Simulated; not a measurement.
# Cl on Ir(111): the work function

The potential energy of an electron, averaged over planes parallel to the surface, for a clean slab of Ir(111) and one with Cl on its upper face (PBE). Zero is each slab's Fermi level.

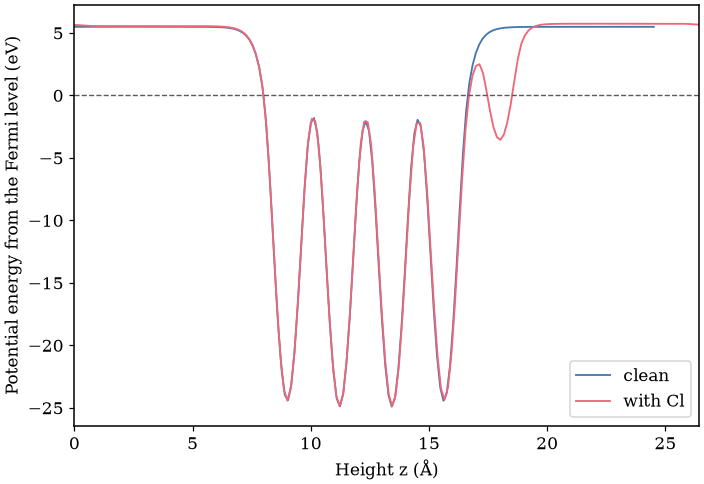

There is one Cl atom to 12.8 Å² of surface. Cl raises the work function of the covered face from 5.49 to 5.74 eV; the bare lower face of the same slab stays at 5.55 eV. A rise means that the layer carries a dipole with its negative end outwards, of 0.02 e Å for each adsorbate. The slopes at the cell's edges are the counter-step of the dipole correction.

Values given without a source come from calculations.

Run times and hardware (PBE, cutoff 420 eV), all on 4 threads of Arm Neoverse V1, shared host:

| run | formula | atoms | k-mesh | wall time |
| --- | --- | --- | --- | --- |
| relaxation of atoms | Ir | 4 | 12×12×1 | 9.3 s |
| relaxation of atoms and DOS | Ir8Cl | 18 | 6×6×1 | 11 min |
